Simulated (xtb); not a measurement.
# C4H10O (diethyl ether): GFN1-xTB

Aim: the vertical singlet–triplet gap of C4H10O (diethyl ether) at GFN1-xTB, from 2 runs. 

The results are computed with xtb 6.7.1 later snapshot.

7 further runs of the same task are left out: 7 set aside as unsound or not needed.

**1. The molecule**

C4H10O has 15 atoms, charge 0, and is taken as a singlet. As SMILES, `CCOCC`. Geometry: relaxed at GFN2-xTB. This is one conformer, not always the lowest.

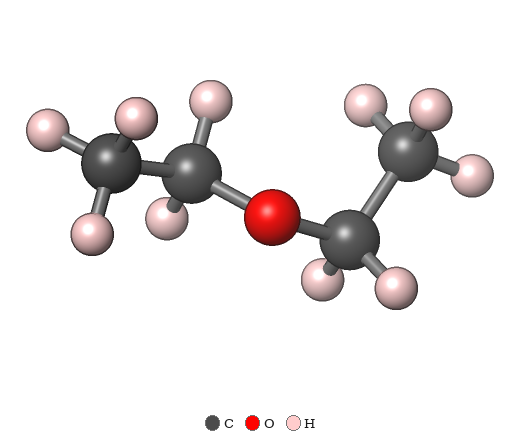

The structure, seen from a chosen angle (carbon dark grey, oxygen red, hydrogen pink).

**2. Energy and gradient at GFN1-xTB**

Contents of geom.xyz:

```xyz
15

C     -0.14607000     1.57647000    -1.75733000
C      0.27826000     0.40039000    -0.89199000
O     -0.79896000     0.06131000    -0.04560000
C     -0.60212000    -1.09421000     0.73378000
C      0.36810000    -0.90284000     1.89930000
H     -0.39722000     2.42427000    -1.12623000
H      0.66116000     1.85561000    -2.42895000
H     -1.02307000     1.30974000    -2.34032000
H      1.16601000     0.67334000    -0.30281000
H      0.54109000    -0.46467000    -1.52289000
H     -1.59500000    -1.33937000     1.12083000
H     -0.25875000    -1.92479000     0.09666000
H      0.06795000    -0.04073000     2.48965000
H      1.38415000    -0.74802000     1.54454000
H      0.35447000    -1.78650000     2.53136000
```

Started as:

```bash
$ xtb geom.xyz --gfn 1 -c 0 -u 0 --json --grad > run.log
```

Output (excerpt; [...] marks lines left out):

```text
* xtb version 6.7.1
[...]
          :  # basis functions                  40          :
[...]
          :  # electrons                        32          :
[...]
          :  Hamiltonian                  GFN1-xTB          :
[...]
          :  net charge                          0          :
          :  unpaired electrons                  0          :
[...]
   *** convergence criteria satisfied after 9 iterations ***
[...]
         ::                     SUMMARY                     ::
         :::::::::::::::::::::::::::::::::::::::::::::::::::::
         :: total energy             -18.557966068145 Eh    ::
         :: gradient norm              0.009957384766 Eh/a0 ::
         :: HOMO-LUMO gap              8.292284037168 eV    ::
         ::.................................................::
         :: SCC energy               -18.759392051410 Eh    ::
         :: -> electrostatic           0.040197912813 Eh    ::
         :: repulsion energy           0.205707698577 Eh    ::
         :: dispersion energy         -0.004281715312 Eh    ::
         :: halogen bond corr.         0.000000000000 Eh    ::
         :: add. restraining           0.000000000000 Eh    ::
         :: total charge              -0.000000000000 e     ::
         :::::::::::::::::::::::::::::::::::::::::::::::::::::
[...]
        16        2.0000           -0.4351778             -11.8418 (HOMO)
        17                         -0.1304419              -3.5495 (LUMO)
[...]
     #   Z sym  total        # sym  WBO       # sym  WBO       # sym  WBO
 ---------------------------------------------------------------------------
     1   6      3.996 --     2      1.013     7      0.989     8      0.986
                             6      0.986
     2   6      3.925 --     1      1.013     9      0.973    10      0.972
                             3      0.944
     3   8      2.015 --     4      0.948     2      0.944
     4   6      3.923 --     5      1.005    11      0.975    12      0.972
                             3      0.948
     5   6      3.996 --     4      1.005    15      0.987    13      0.987
                            14      0.986
     6   1      1.005 --     1      0.986
     7   1      1.004 --     1      0.989
     8   1      1.006 --     1      0.986
     9   1      1.015 --     2      0.973
[...]
          | TOTAL ENERGY              -18.557966068145 Eh   |
          | GRADIENT NORM               0.009957384766 Eh/α |
          | HOMO-LUMO GAP               8.292284037168 eV   |
           -------------------------------------------------
[...]
```

Standard error:

```text
normal termination of xtb
```

It took 0.022 s on 1 thread of Arm Neoverse V2, shared host.

**3. The triplet**

Contents of coord:

```
$coord
     -0.276032295024      2.979096543689     -3.320872410589  c
      0.525835191438      0.756627443039     -1.685616805905  c
     -1.509815584531      0.115859108701     -0.086171511283  o
     -1.137841894160     -2.067757222827      1.386643235728  c
      0.695608186475     -1.706120334357      3.589156828502  c
     -0.750637011224      4.581206352147     -2.128266253337  h
      1.249411324558      3.506594694117     -4.590050270410  h
     -1.933322106321      2.475049894467     -4.422563843984  h
      2.203439558575      1.272428188756     -0.572227967798  h
      1.022511908774     -0.878099038330     -2.877845017931  h
     -3.014113168778     -2.531042479540      2.118061732264  h
     -0.488966634747     -3.637325947418      0.182660927206  h
      0.128406890168     -0.076968545056      4.704756646175  h
      2.615664415401     -1.413552935743      2.918757588529  h
      0.669851219396     -3.375995721644      4.783577122833  h
$end
```

Started as:

```bash
$ xtb coord --gfn 1 --grad -c 0 -u 2 --json > coord.out
```

Output (excerpt; [...] marks lines left out):

```text
* xtb version 6.7.1
[...]
          :  # basis functions                  40          :
[...]
          :  # electrons                        32          :
[...]
          :  Hamiltonian                  GFN1-xTB          :
[...]
          :  net charge                          0          :
          :  unpaired electrons                  2          :
[...]
   *** convergence criteria satisfied after 20 iterations ***
[...]
         ::                     SUMMARY                     ::
         :::::::::::::::::::::::::::::::::::::::::::::::::::::
         :: total energy             -18.232951937491 Eh    ::
         :: gradient norm              0.069629303481 Eh/a0 ::
         :: HOMO-LUMO gap              0.048287738629 eV    ::
         ::.................................................::
         :: SCC energy               -18.434377920751 Eh    ::
         :: -> electrostatic           0.025622279135 Eh    ::
         :: repulsion energy           0.205707698572 Eh    ::
         :: dispersion energy         -0.004281715312 Eh    ::
         :: halogen bond corr.         0.000000000000 Eh    ::
         :: add. restraining           0.000000000000 Eh    ::
         :: total charge               0.000000000916 e     ::
         :::::::::::::::::::::::::::::::::::::::::::::::::::::
[...]
        17        0.7178           -0.1312894              -3.5726 (HOMO)
        18        0.2821           -0.1295149              -3.5243 (LUMO)
[...]
          | TOTAL ENERGY              -18.232951937491 Eh   |
          | GRADIENT NORM               0.069629303481 Eh/α |
          | HOMO-LUMO GAP               0.048287738629 eV   |
           -------------------------------------------------
[...]
```

Standard error:

```text
normal termination of xtb
```

Run time: 0.027 s. Hardware: 1 thread of Arm Neoverse V2, shared host.

**4. Results**

Level: GFN1-xTB.

| quantity | value |
| --- | --- |
| singlet: total energy | -18.55797 Eh |
| singlet: dipole moment | 1.94 D |
| singlet: HOMO energy | -11.84 eV |
| singlet: LUMO energy | -3.55 eV |
| singlet: HOMO–LUMO gap | 8.29 eV |
| singlet: dispersion energy | -11.24 kJ/mol |
| singlet: largest force on an atom | 0.240 eV/Å |
| triplet: total energy | -18.23295 Eh |
| triplet: dipole moment | 1.08 D |
| triplet: HOMO energy (partly filled) | -3.57 eV |
| triplet: LUMO energy | -3.52 eV |
| triplet: dispersion energy | -11.24 kJ/mol |
| triplet: largest force on an atom | 2.329 eV/Å |
| vertical energy of the triplet above the singlet | 8.844 eV |

The method runs without spin polarisation, so open shells lack the exchange term that lowers high spin: such gaps come out too high and can have the wrong sign. At this shape the triplet lies 8.84 eV (853 kJ/mol) above the singlet.
